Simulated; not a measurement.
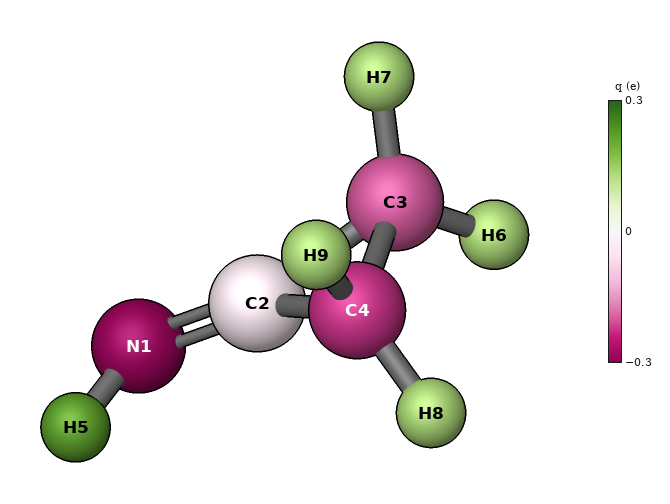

Atoms are coloured by their Mulliken charges. Computed geometry: PBE0-D4/def2-TZVP optimisation. No frequency run is at hand to confirm it as a minimum. Level of theory: RKS PBE0-D4/def2-TZVP.

Give the Mulliken charges atom by atom.

| atom | value (e) |
| --- | --- |
| N1 | −0.29 |
| C2 | −0.03 |
| C3 | −0.20 |
| C4 | −0.22 |
| H5 | 0.22 |
| H6 | 0.13 |
| H7 | 0.13 |
| H8 | 0.13 |
| H9 | 0.13 |

Mulliken values depend strongly on the basis set and can even reverse the polarity of a bond.

Time and hardware: the PBE0-D4/def2-TZVP relaxation behind this (9 atoms in its input) took 12 s of wall time on 2 threads of Intel Xeon 6975P-C. The host was shared with other jobs. The program was a development build.
